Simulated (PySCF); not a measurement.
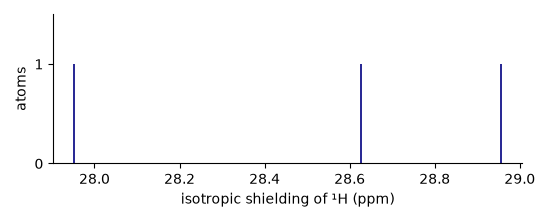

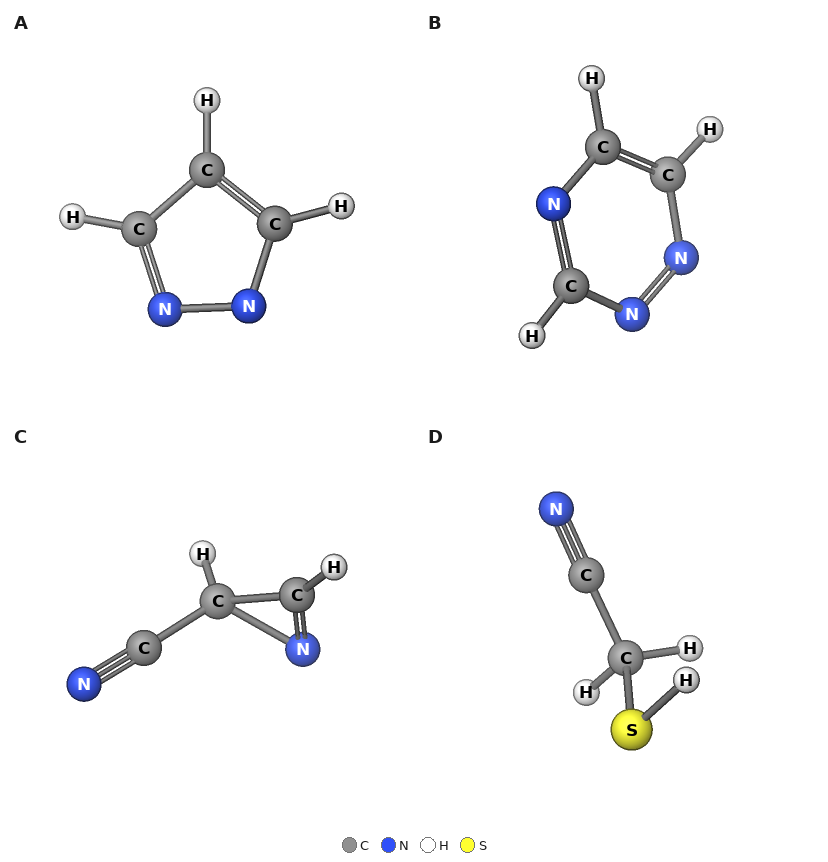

The sticks are computed shieldings of one of the molecules, for one fixed geometry (PBE0-D3(BJ)/def2-SVP) with near-equal lines merged to their mean. Low shielding means a high chemical shift. Method: GIAO mPW1PW91/pcSseg-2 NMR shielding, non-relativistic, gas phase (PySCF 2.14.0).

Question: Which molecule gives this pattern?

Answer: D, `N#CCS`. Its 3 H atoms give lines at 27.95, 28.63, 28.96 ppm.

Run times: 4 timed runs behind this (mPW1PW91/pcSseg-2 NMR shielding; inputs of 7 to 9 atoms) took 8 to 26 s of wall time each, on one thread (processor not recorded).
